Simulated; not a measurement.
**GeSiH₇O₂F: molecular dynamics (part 3 of 5)**

The same run, continued: GeSiH₇O₂F; RKS BHLYP/def2-SVP. It belongs to a series of runs on one base structure; here: dynamics from the highest image of the converged band.

Geometry of the input (Å):
```
Ge -0.2345  -0.0620  0.0121
O  0.1069  0.3318  1.8893
H  -0.6204  0.4718  2.5097
F  1.1867  0.1281  -0.9388
H  -1.0607  1.1790  -0.2616
O  -1.3014  -1.3828  -0.3649
H  -0.8859  -2.2455  -0.3257
Si 1.5198  -2.2692  1.1440
H  1.0116  -3.0898  -0.0059
H  2.9782  -2.1103  0.8988
H  1.3843  -3.1988  2.3081
H  0.6400  -0.6042  1.9524
```

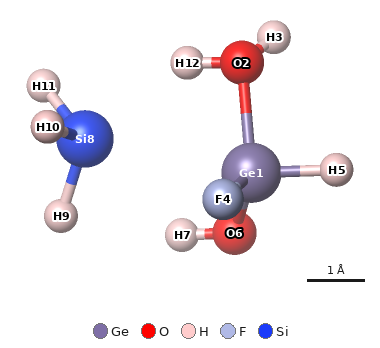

The geometry at step 42 of the log (ball-and-stick view, seen on its broad side; atoms are numbered from 1 in the order of the input).

Trajectory as extended XYZ, continued
```
12
Properties=species:S:1:pos:R:3:forces:R:3 step=6 time_fs=3.0 energy=-71301.21335 temperature=71.0
Ge   -0.2343   -0.0631    0.0115    0.5247  -0.3682   0.1850
O     0.1057    0.3345    1.8866   -0.1963  -0.4080   0.6563
H    -0.6199    0.4672    2.5228    0.2112   0.0863  -0.3499
F     1.1863    0.1332   -0.9418   -0.0563   0.0303   0.0086
H    -1.0672    1.1439   -0.2258   -0.2920   0.5374  -0.1816
O    -1.2943   -1.3772   -0.3628   -0.4920   0.3315  -0.1365
H    -0.9053   -2.2362   -0.2836    0.2709  -0.5912   0.0193
Si    1.5203   -2.2729    1.1412   -0.2037  -0.0155   0.3480
H     1.0057   -3.1273    0.0337    0.0107  -0.0741  -0.1753
H     2.9726   -2.0733    0.9015    0.0171  -0.0650   0.0013
H     1.3657   -3.1845    2.3345    0.1206   0.1369  -0.1560
H     0.5815   -0.6347    1.9786    0.0850   0.3997  -0.2192
12
Properties=species:S:1:pos:R:3:forces:R:3 step=10 time_fs=5.0 energy=-71301.19823 temperature=59.3
Ge   -0.2339   -0.0640    0.0112    0.6007  -0.2488   0.1355
O     0.1045    0.3352    1.8865    0.1994  -0.5632   0.4719
H    -0.6109    0.4678    2.5172   -0.2452   0.2268   0.0014
F     1.1859    0.1367   -0.9437   -0.0855   0.0708   0.0030
H    -1.0834    1.1425   -0.2094   -0.1848   0.4464  -0.1892
O    -1.2910   -1.3726   -0.3618   -0.1984  -0.9314  -0.0759
H    -0.9067   -2.2548   -0.2549   -0.1876   0.5354  -0.1152
Si    1.5204   -2.2754    1.1399   -0.3220   0.0173   0.3208
H     1.0023   -3.1553    0.0528    0.0573  -0.0636  -0.1857
H     2.9696   -2.0515    0.9034    0.0132  -0.1100  -0.0005
H     1.3583   -3.1692    2.3456    0.1659   0.1400  -0.1409
H     0.5460   -0.6384    1.9871    0.1872   0.4803  -0.2252
12
Properties=species:S:1:pos:R:3:forces:R:3 step=13 time_fs=6.5 energy=-71301.19240 temperature=54.9
Ge   -0.2333   -0.0648    0.0110    0.5227  -0.0150   0.0292
O     0.1037    0.3348    1.8872    0.3108  -0.4359   0.3563
H    -0.6090    0.4736    2.5120   -0.4430   0.2734   0.1888
F     1.1855    0.1394   -0.9452   -0.1036   0.1105  -0.0168
H    -1.1004    1.1528   -0.2018    0.0380   0.1643  -0.1461
O    -1.2888   -1.3704   -0.3611   -0.2318  -1.2527  -0.0692
H    -0.9110   -2.2588   -0.2359   -0.2674   0.7898  -0.1724
Si    1.5201   -2.2773    1.1392   -0.3939   0.0500   0.1380
H     1.0011   -3.1779    0.0626    0.1139  -0.0137  -0.1321
H     2.9677   -2.0377    0.9048    0.0059  -0.1380  -0.0018
H     1.3568   -3.1543    2.3505    0.1724   0.0991  -0.0593
H     0.5239   -0.6294    1.9880    0.2760   0.3684  -0.1145
12
Properties=species:S:1:pos:R:3:forces:R:3 step=16 time_fs=8.0 energy=-71301.19717 temperature=58.3
Ge   -0.2326   -0.0656    0.0109    0.4194   0.2026  -0.0863
O     0.1034    0.3339    1.8885   -0.0276  -0.0123   0.5000
H    -0.6159    0.4850    2.5103   -0.2282   0.2044   0.0553
F     1.1850    0.1423   -0.9467   -0.1159   0.1506  -0.0494
H    -1.1165    1.1666   -0.1974    0.2713  -0.1445  -0.0937
O    -1.2870   -1.3697   -0.3606   -0.5704  -0.7104  -0.1739
H    -0.9205   -2.2471   -0.2205   -0.0160   0.2115  -0.1083
Si    1.5195   -2.2792    1.1386   -0.4416   0.0850  -0.1202
H     1.0024   -3.2008    0.0695    0.1725   0.0556  -0.0525
H     2.9660   -2.0270    0.9061   -0.0011  -0.1560  -0.0030
H     1.3590   -3.1372    2.3541    0.1582   0.0384   0.0576
H     0.5078   -0.6127    1.9865    0.3795   0.0750   0.0743
12
Properties=species:S:1:pos:R:3:forces:R:3 step=19 time_fs=9.5 energy=-71301.18316 temperature=47.7
Ge   -0.2318   -0.0663    0.0107    0.3571   0.3189  -0.1611
O     0.1030    0.3330    1.8904   -0.5494   0.5568   0.7094
H    -0.6275    0.5007    2.5096    0.1663   0.0630  -0.2026
F     1.1843    0.1453   -0.9483   -0.1194   0.1810  -0.0832
H    -1.1269    1.1774   -0.1950    0.4287  -0.3577  -0.0543
O    -1.2860   -1.3701   -0.3603   -0.9763   0.1446  -0.3362
H    -0.9302   -2.2313   -0.2072    0.3358  -0.6554   0.0269
Si    1.5186   -2.2809    1.1378   -0.4547   0.1221  -0.3509
H     1.0074   -3.2225    0.0753    0.2106   0.1181   0.0200
H     2.9642   -2.0195    0.9074   -0.0043  -0.1624  -0.0058
H     1.3646   -3.1194    2.3589    0.1324  -0.0214   0.1674
H     0.4998   -0.5946    1.9866    0.4732  -0.3076   0.2705
12
Properties=species:S:1:pos:R:3:forces:R:3 step=23 time_fs=11.5 energy=-71301.19002 temperature=53.0
Ge   -0.2306   -0.0671    0.0104    0.3832   0.2779  -0.1411
O     0.1013    0.3331    1.8944   -0.7097   0.8598   0.6391
H    -0.6370    0.5235    2.5020    0.3206  -0.0554  -0.2240
F     1.1832    0.1496   -0.9505   -0.1075   0.1922  -0.1069
H    -1.1265    1.1800   -0.1937    0.4517  -0.3942  -0.0395
O    -1.2867   -1.3703   -0.3606   -0.9353   0.0244  -0.3205
H    -0.9324   -2.2312   -0.1888    0.2751  -0.5277  -0.0019
Si    1.5169   -2.2831    1.1365   -0.4054   0.1677  -0.4540
H     1.0210   -3.2474    0.0838    0.2018   0.1516   0.0627
H     2.9617   -2.0150    0.9089    0.0005  -0.1552  -0.0148
H     1.3764   -3.0964    2.3711    0.0975  -0.0657   0.2242
H     0.5048   -0.5812    1.9960    0.4274  -0.4752   0.3768
12
Properties=species:S:1:pos:R:3:forces:R:3 step=26 time_fs=13.0 energy=-71301.21939 temperature=75.5
Ge   -0.2295   -0.0676    0.0101    0.4846   0.0967  -0.0360
O     0.0989    0.3344    1.8985   -0.2419   0.4961   0.3106
H    -0.6368    0.5395    2.4910    0.0392  -0.0214   0.0665
F     1.1822    0.1531   -0.9523   -0.0869   0.1772  -0.1068
H    -1.1150    1.1722   -0.1937    0.3244  -0.2296  -0.0582
O    -1.2887   -1.3704   -0.3613   -0.5401  -0.8280  -0.1217
H    -0.9272   -2.2443   -0.1751   -0.0925   0.3486  -0.1919
Si    1.5152   -2.2846    1.1350   -0.3210   0.1917  -0.3397
H     1.0362   -3.2623    0.0916    0.1490   0.1281   0.0454
H     2.9598   -2.0156    0.9097    0.0095  -0.1384  -0.0240
H     1.3878   -3.0807    2.3857    0.0764  -0.0572   0.1702
H     0.5193   -0.5824    2.0122    0.1992  -0.1637   0.2856
12
Properties=species:S:1:pos:R:3:forces:R:3 step=29 time_fs=14.5 energy=-71301.23038 temperature=84.1
Ge   -0.2283   -0.0681    0.0098    0.6369  -0.2074   0.1064
O     0.0962    0.3363    1.9029    0.3197  -0.0376   0.0079
H    -0.6358    0.5551    2.4814   -0.2734   0.0475   0.3623
F     1.1812    0.1568   -0.9542   -0.0585   0.1510  -0.1058
H    -1.0967    1.1597   -0.1950    0.1056   0.0529  -0.0933
O    -1.2914   -1.3715   -0.3622   -0.2799  -1.1987   0.0098
H    -0.9236   -2.2508   -0.1653   -0.2894   0.7680  -0.3000
Si    1.5133   -2.2860    1.1334   -0.2104   0.2086  -0.1199
H     1.0547   -3.2746    0.1004    0.0715   0.0701  -0.0029
H     2.9581   -2.0191    0.9099    0.0191  -0.1113  -0.0317
H     1.4008   -3.0661    2.4038    0.0552  -0.0168   0.0514
H     0.5379   -0.5868    2.0343   -0.0963   0.2738   0.1157
12
Properties=species:S:1:pos:R:3:forces:R:3 step=32 time_fs=16.0 energy=-71301.23668 temperature=89.0
Ge   -0.2268   -0.0687    0.0095    0.7941  -0.5857   0.2274
O     0.0939    0.3383    1.9074    0.4599  -0.3326   0.0180
H    -0.6400    0.5716    2.4790   -0.2181   0.0175   0.3628
F     1.1800    0.1607   -0.9563   -0.0238   0.1277  -0.1188
H    -1.0761    1.1484   -0.1983   -0.1324   0.3532  -0.1248
O    -1.2945   -1.3742   -0.3631   -0.3359  -0.6948  -0.0396
H    -0.9256   -2.2421   -0.1617   -0.1493   0.3448  -0.2191
Si    1.5112   -2.2872    1.1316   -0.0934   0.2251   0.1006
H     1.0746   -3.2854    0.1090   -0.0102  -0.0065  -0.0597
H     2.9569   -2.0249    0.9095    0.0259  -0.0758  -0.0351
H     1.4150   -3.0519    2.4230    0.0266   0.0381  -0.0868
H     0.5545   -0.5856    2.0591   -0.3434   0.5890  -0.0248
12
Properties=species:S:1:pos:R:3:forces:R:3 step=35 time_fs=17.5 energy=-71301.23740 temperature=89.6
Ge   -0.2252   -0.0694    0.0093    0.8839  -0.9347   0.2703
O     0.0922    0.3398    1.9120    0.1472  -0.2464   0.2857
H    -0.6484    0.5883    2.4841    0.1712  -0.1265   0.1101
F     1.1789    0.1647   -0.9584    0.0151   0.1196  -0.1511
H    -1.0583    1.1444   -0.2042   -0.2874   0.5298  -0.1243
O    -1.2982   -1.3778   -0.3641   -0.6019   0.3051  -0.2109
H    -0.9306   -2.2268   -0.1626    0.1981  -0.5404  -0.0182
Si    1.5090   -2.2882    1.1299    0.0099   0.2450   0.2226
H     1.0944   -3.2963    0.1164   -0.0768  -0.0794  -0.0981
H     2.9562   -2.0324    0.9083    0.0274  -0.0367  -0.0340
H     1.4298   -3.0369    2.4404   -0.0133   0.0862  -0.1962
H     0.5639   -0.5720    2.0834   -0.4735   0.6785  -0.0558
12
Properties=species:S:1:pos:R:3:forces:R:3 step=39 time_fs=19.5 energy=-71301.26178 temperature=108.5
Ge   -0.2226   -0.0708    0.0092    0.8132  -1.1905   0.1702
O     0.0901    0.3415    1.9187   -0.3727   0.3853   0.4520
H    -0.6528    0.6058    2.4940    0.4976  -0.2639  -0.0823
F     1.1774    0.1703   -0.9616    0.0694   0.1376  -0.2132
H    -1.0438    1.1563   -0.2160   -0.2527   0.4117  -0.0422
O    -1.3042   -1.3819   -0.3658   -0.6019   0.6600  -0.2337
H    -0.9304   -2.2246   -0.1644    0.2693  -0.7022   0.0274
Si    1.5062   -2.2893    1.1279    0.1054   0.2735   0.1525
H     1.1181   -3.3136    0.1231   -0.1241  -0.1287  -0.0834
H     2.9561   -2.0435    0.9056    0.0182   0.0118  -0.0288
H     1.4488   -3.0139    2.4569   -0.0798   0.1094  -0.2428
H     0.5612   -0.5326    2.1148   -0.3419   0.2961   0.1242
12
Properties=species:S:1:pos:R:3:forces:R:3 step=42 time_fs=21.0 energy=-71301.28852 temperature=128.9
Ge   -0.2204   -0.0723    0.0091    0.6438  -1.2187   0.0296
O     0.0881    0.3432    1.9244   -0.5673   1.0873   0.1920
H    -0.6448    0.6128    2.5000    0.2891  -0.1820   0.0854
F     1.1763    0.1746   -0.9643    0.1058   0.1606  -0.2582
H    -1.0393    1.1756   -0.2260   -0.0871   0.1119   0.0639
O    -1.3098   -1.3841   -0.3675   -0.2091  -0.0390  -0.0361
H    -0.9239   -2.2397   -0.1652   -0.0902   0.1532  -0.1625
Si    1.5041   -2.2899    1.1265    0.1454   0.2897  -0.0502
H     1.1328   -3.3297    0.1260   -0.1312  -0.1084  -0.0173
H     2.9565   -2.0517    0.9029    0.0020   0.0431  -0.0250
H     1.4612   -2.9941    2.4634   -0.1302   0.0860  -0.1926
H     0.5505   -0.4952    2.1411    0.0289  -0.3837   0.3709
12
Properties=species:S:1:pos:R:3:forces:R:3 step=45 time_fs=22.5 energy=-71301.28829 temperature=129.1
Ge   -0.2179   -0.0741    0.0091    0.4469  -1.1775  -0.0790
O     0.0853    0.3464    1.9303   -0.4587   1.4371  -0.1516
H    -0.6309    0.6161    2.5081   -0.1621   0.0388   0.3839
F     1.1754    0.1792   -0.9673    0.1333   0.1741  -0.2905
H    -1.0366    1.1974   -0.2347    0.0935  -0.2197   0.1673
O    -1.3156   -1.3862   -0.3692    0.0940  -0.4862   0.0979
H    -0.9192   -2.2519   -0.1694   -0.3472   0.7483  -0.2854
Si    1.5022   -2.2902    1.1251    0.1684   0.2955  -0.3149
H     1.1448   -3.3481    0.1286   -0.1264  -0.0421   0.0772
H     2.9570   -2.0589    0.8996   -0.0198   0.0709  -0.0216
H     1.4708   -2.9724    2.4658   -0.1721   0.0337  -0.0850
H     0.5403   -0.4657    2.1752    0.3503  -0.8731   0.5017
12
Properties=species:S:1:pos:R:3:forces:R:3 step=48 time_fs=24.0 energy=-71301.30911 temperature=145.0
Ge   -0.2154   -0.0763    0.0090    0.2873  -1.1446  -0.1057
O     0.0819    0.3515    1.9361   -0.1069   0.9428   0.0043
H    -0.6202    0.6202    2.5241   -0.3991   0.2173   0.4552
F     1.1746    0.1839   -0.9706    0.1505   0.1704  -0.3099
H    -1.0320    1.2145   -0.2398    0.2105  -0.4618   0.2369
O    -1.3213   -1.3889   -0.3708    0.0726  -0.1409   0.0530
H    -0.9214   -2.2494   -0.1795   -0.2552   0.5289  -0.2218
Si    1.5004   -2.2903    1.1234    0.1805   0.2928  -0.5736
H     1.1540   -3.3673    0.1329   -0.1208   0.0441   0.1700
H     2.9570   -2.0646    0.8958   -0.0408   0.0954  -0.0178
H     1.4767   -2.9500    2.4664   -0.2007  -0.0277   0.0457
H     0.5370   -0.4535    2.2194    0.2221  -0.5168   0.2636
12
Properties=species:S:1:pos:R:3:forces:R:3 step=52 time_fs=26.0 energy=-71301.32984 temperature=161.0
Ge   -0.2118   -0.0797    0.0089    0.2212  -1.2573  -0.0423
O     0.0771    0.3600    1.9442    0.0304  -0.0733   1.1135
H    -0.6174    0.6326    2.5585   -0.0238   0.1842  -0.0693
F     1.1738    0.1906   -0.9755    0.1629   0.1517  -0.3305
H    -1.0190    1.2219   -0.2387    0.2094  -0.5349   0.2620
O    -1.3288   -1.3925   -0.3729   -0.3128   1.0826  -0.1659
H    -0.9309   -2.2327   -0.1994    0.2324  -0.5672   0.0210
Si    1.4982   -2.2901    1.1205    0.1680   0.3030  -0.8052
H     1.1623   -3.3912    0.1444   -0.1217   0.1264   0.2400
H     2.9556   -2.0689    0.8902   -0.0535   0.1188  -0.0108
H     1.4778   -2.9212    2.4691   -0.2189  -0.0740   0.1734
H     0.5378   -0.4505    2.2849   -0.2936   0.5400  -0.3859
12
Properties=species:S:1:pos:R:3:forces:R:3 step=55 time_fs=27.5 energy=-71301.34185 temperature=170.6
Ge   -0.2091   -0.0828    0.0088    0.3232  -1.5377   0.0229
O     0.0736    0.3665    1.9517   -0.1654  -0.2830   1.7902
H    -0.6169    0.6466    2.5839    0.2981   0.1082  -0.4841
F     1.1735    0.1957   -0.9797    0.1673   0.1434  -0.3504
H    -1.0041    1.2143   -0.2314    0.0903  -0.3818   0.2393
O    -1.3349   -1.3938   -0.3747   -0.3493   1.3417  -0.1987
H    -0.9337   -2.2310   -0.2146    0.3165  -0.7581   0.0582
Si    1.4967   -2.2897    1.1176    0.1268   0.3436  -0.8429
H     1.1654   -3.4062    0.1589   -0.1290   0.1282   0.2298
H     2.9533   -2.0692    0.8857   -0.0450   0.1248  -0.0049
H     1.4733   -2.9013    2.4751   -0.2216  -0.0542   0.1818
H     0.5326   -0.4377    2.3261   -0.4119   0.8249  -0.6412
12
Properties=species:S:1:pos:R:3:forces:R:3 step=58 time_fs=29.0 energy=-71301.39427 temperature=210.7
Ge   -0.2062   -0.0862    0.0087    0.5421  -1.9659   0.0805
O     0.0698    0.3726    1.9617   -0.3967   0.1158   1.7296
H    -0.6107    0.6631    2.5995    0.2607   0.1488  -0.5268
F     1.1733    0.2011   -0.9842    0.1644   0.1448  -0.3724
H    -0.9873    1.1987   -0.2189   -0.1006  -0.0888   0.1947
O    -1.3414   -1.3933   -0.3767    0.0174   0.6434  -0.0768
H    -0.9305   -2.2440   -0.2288   -0.0363  -0.0128  -0.0730
Si    1.4953   -2.2890    1.1140    0.0585   0.4199  -0.7581
H     1.1658   -3.4185    0.1782   -0.1399   0.0760   0.1679
H     2.9501   -2.0669    0.8812   -0.0234   0.1192   0.0007
H     1.4639   -2.8825    2.4849   -0.2153   0.0109   0.1069
H     0.5191   -0.4083    2.3541   -0.1309   0.3885  -0.4732
12
Properties=species:S:1:pos:R:3:forces:R:3 step=61 time_fs=30.5 energy=-71301.42998 temperature=238.4
Ge   -0.2032   -0.0903    0.0086    0.8040  -2.4102   0.1401
O     0.0655    0.3789    1.9739   -0.5639   0.8835   0.9452
H    -0.5994    0.6831    2.6044   -0.1236   0.3246  -0.1889
F     1.1733    0.2066   -0.9892    0.1468   0.1493  -0.3896
H    -0.9727    1.1813   -0.2023   -0.3017   0.2396   0.1428
O    -1.3479   -1.3920   -0.3789    0.3592  -0.0464   0.0077
H    -0.9281   -2.2573   -0.2445   -0.3795   0.7029  -0.1737
Si    1.4939   -2.2880    1.1099   -0.0291   0.5208  -0.5885
H     1.1631   -3.4292    0.2012   -0.1513  -0.0050   0.0756
H     2.9463   -2.0620    0.8766    0.0013   0.1048   0.0065
H     1.4499   -2.8634    2.4970   -0.1971   0.0977  -0.0190
H     0.5033   -0.3714    2.3726    0.4350  -0.5615   0.0418
12
Properties=species:S:1:pos:R:3:forces:R:3 step=65 time_fs=32.5 energy=-71301.48736 temperature=283.1
Ge   -0.1988   -0.0969    0.0086    1.0332  -2.6997   0.2458
O     0.0587    0.3893    1.9920   -0.3270   1.0316   0.2023
H    -0.5899    0.7213    2.6062   -0.5200   0.4857   0.2537
F     1.1736    0.2142   -0.9965    0.0903   0.1467  -0.3940
H    -0.9637    1.1667   -0.1754   -0.4334   0.4673   0.0889
O    -1.3559   -1.3902   -0.3817    0.2666   0.1928  -0.0752
H    -0.9368   -2.2531   -0.2709   -0.2803   0.4645  -0.1137
Si    1.4920   -2.2859    1.1037   -0.1583   0.6516  -0.3592
H     1.1544   -3.4439    0.2339   -0.1549  -0.0923  -0.0385
H     2.9414   -2.0520    0.8708    0.0210   0.0750   0.0163
H     1.4248   -2.8344    2.5119   -0.1528   0.1986  -0.1769
H     0.4974   -0.3421    2.3996    0.6157  -0.9218   0.3506
12
Properties=species:S:1:pos:R:3:forces:R:3 step=68 time_fs=34.0 energy=-71301.56729 temperature=344.5
Ge   -0.1952   -0.1027    0.0086    1.0360  -2.5618   0.3405
O     0.0530    0.3986    2.0061    0.0408   0.2496   0.6665
H    -0.5943    0.7613    2.6125   -0.2405   0.2764   0.1137
F     1.1739    0.2201   -1.0026    0.0235   0.1377  -0.3812
H    -0.9674    1.1667   -0.1529   -0.3552   0.3560   0.0683
O    -1.3614   -1.3885   -0.3840   -0.1232   1.0401  -0.2045
H    -0.9504   -2.2382   -0.2936    0.1197  -0.4038  -0.0035
Si    1.4905   -2.2839    1.0988   -0.2601   0.7236  -0.2746
H     1.1441   -3.4570    0.2578   -0.1379  -0.1005  -0.0828
H     2.9382   -2.0426    0.8668    0.0194   0.0449   0.0247
H     1.4021   -2.8079    2.5191   -0.1101   0.2402  -0.2333
H     0.5074   -0.3416    2.4275   -0.0123  -0.0025  -0.0338
12
Properties=species:S:1:pos:R:3:forces:R:3 step=71 time_fs=35.5 energy=-71301.61811 temperature=384.2
Ge   -0.1912   -0.1093    0.0088    0.9424  -2.2214   0.4253
O     0.0473    0.4083    2.0210    0.1196  -0.2440   1.2440
H    -0.6036    0.8071    2.6208    0.2768  -0.1066  -0.2201
F     1.1743    0.2261   -1.0090   -0.0567   0.1298  -0.3593
H    -0.9786    1.1740   -0.1290   -0.1566   0.0642   0.0566
O    -1.3671   -1.3855   -0.3865   -0.3197   1.4241  -0.2649
H    -0.9618   -2.2312   -0.3166    0.3092  -0.8231   0.0303
Si    1.4888   -2.2812    1.0936   -0.3701   0.7746  -0.2950
H     1.1308   -3.4722    0.2799   -0.0986  -0.0485  -0.0846
H     2.9353   -2.0323    0.8633    0.0063   0.0088   0.0316
H     1.3770   -2.7763    2.5213   -0.0684   0.2484  -0.2182
H     0.5173   -0.3414    2.4549   -0.5843   0.7938  -0.3458
12
Properties=species:S:1:pos:R:3:forces:R:3 step=74 time_fs=37.0 energy=-71301.68135 temperature=433.0
Ge   -0.1870   -0.1166    0.0091    0.8523  -1.8665   0.4798
O     0.0418    0.4177    2.0376   -0.0381  -0.0909   1.1885
H    -0.6073    0.8507    2.6248    0.5365  -0.3540  -0.3205
F     1.1746    0.2323   -1.0159   -0.1414   0.1283  -0.3342
H    -0.9930    1.1828   -0.1038    0.0734  -0.2571   0.0422
O    -1.3732   -1.3807   -0.3894   -0.0673   0.7589  -0.2538
H    -0.9673   -2.2402   -0.3391    0.0198  -0.2054  -0.0173
Si    1.4867   -2.2780    1.0881   -0.4913   0.8170  -0.4050
H     1.1155   -3.4884    0.3003   -0.0406   0.0460  -0.0578
H     2.9326   -2.0217    0.8605   -0.0106  -0.0298   0.0351
H     1.3504   -2.7394    2.5190   -0.0352   0.2299  -0.1389
H     0.5154   -0.3253    2.4755   -0.6574   0.8235  -0.2180
```

The BHLYP/def2-SVP dynamics run behind this (12 atoms in its input) took 3 min on 4 threads of AMD EPYC 9R45 (Zen 5), with a peak memory of 0.35 GiB. Command: `dft run input.yaml --threads 4 --pin off --max-ram 5120MiB --backend cpu --events-out ev --progress --plain --runs-dir out`. The host was shared, so the time is rough. The program was a development build.
